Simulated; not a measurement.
# GaH₅O₄Si: what the fields show

The calculation's input:

```
crystal:
  periodic: [false, false, false]
  atoms:
    - {symbol: O, position_ang: [0.064309, -0.874367, -0.823072]}
    - {symbol: Si, position_ang: [-0.149418, -0.174726, 0.708079]}
    - {symbol: O, position_ang: [0.779746, -0.849549, 1.862915]}
    - {symbol: O, position_ang: [-1.688618, -0.520200, 1.104176]}
    - {symbol: O, position_ang: [0.259201, 1.310098, 0.290927]}
    - {symbol: Ga, position_ang: [0.430674, 1.165799, -1.571123]}
    - {symbol: H, position_ang: [-0.539057, -1.558541, -1.120611]}
    - {symbol: H, position_ang: [1.665309, -0.493050, 1.951292]}
    - {symbol: H, position_ang: [-1.874470, -0.673051, 2.031389]}
    - {symbol: H, position_ang: [1.913434, 1.151630, -2.057877]}
    - {symbol: H, position_ang: [-0.861130, 1.515957, -2.376095]}
basis:
  gaussian: {orbitals: def2-TZVPP}
hamiltonian: {xc: pbe0, dispersion: d4}
output: {orbitals: {seedname: orbitals}}
```

Launched as:

```sh
dft run in.yaml --threads 2 --pin off --events-out ev --progress --plain --max-ram 32768MiB --backend cuda --devices 0, --max-vram 18GiB
```

Geometry: PBE0-D4/def2-TZVP.

All numbers below come from RKS PBE0-D4/def2-TZVPP.

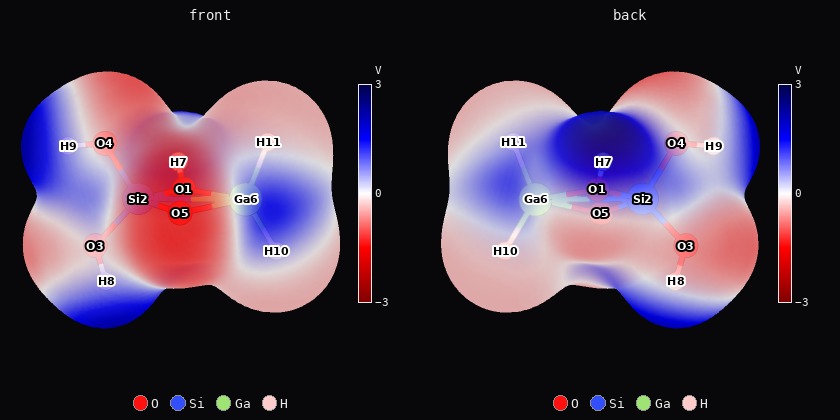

Figure 1. The molecular electrostatic potential painted on the density surface at 0.001 e/bohr³, seen from the front and from behind; red is negative and blue positive.

Describe the electrostatic potential map.

Answer. The most negative region (about −1.4 V) lies over O5, the most positive (about +2.4 V) over H7. O5 is a likely acceptor of a hydrogen bond.

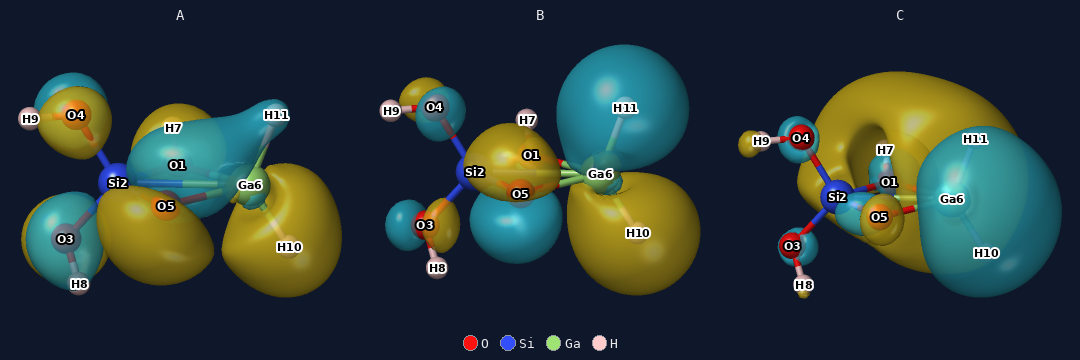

Figure 2. Three frontier orbitals at ±0.06 Å⁻³ᐟ² (yellow and cyan are the two phases), in no order.

Order the three orbitals by energy and name them.

Answer. A is the HOMO−1 (−9.07 eV). Its weight (Hirshfeld) is mainly on O5 (about 40 %), O1 (about 15 %), O3 (about 10 %), Ga6 (about 10 %) and H10 (about 10 %). B is the HOMO (−8.00 eV). By Hirshfeld shares it lies mainly on O5 (about 25 %), Ga6 (about 25 %), H11 (about 20 %) and H10 (about 20 %). C is the LUMO (−0.27 eV). By Hirshfeld shares it lies mainly on Ga6 (about 55 %), H7 (about 10 %), O1 (about 10 %) and Si2 (about 5 %).

What is the HOMO–LUMO gap?

Answer. 7.73 eV between the orbital energies.

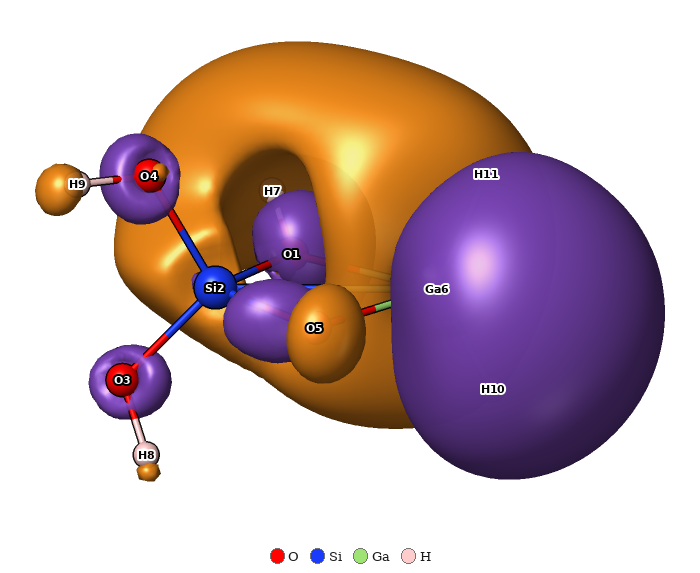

Figure 3. The LUMO at ±0.06 Å⁻³ᐟ² (orange and purple are the two phases), seen across its widest extent.

What is the character of this orbital?

Answer. It lies mainly on Ga6 (about 55 %), H7 (about 10 %), O1 (about 10 %) and Si2 (about 5 %). Its energy is −0.27 eV.

Run time: the PBE0-D4/def2-TZVPP single point behind this (11 atoms in its input) needed 14 s (wall time) on one NVIDIA H100 GPU, with 2 threads of AMD EPYC 7R13. The host and GPU were shared, so the time is rough. The program was a development build.
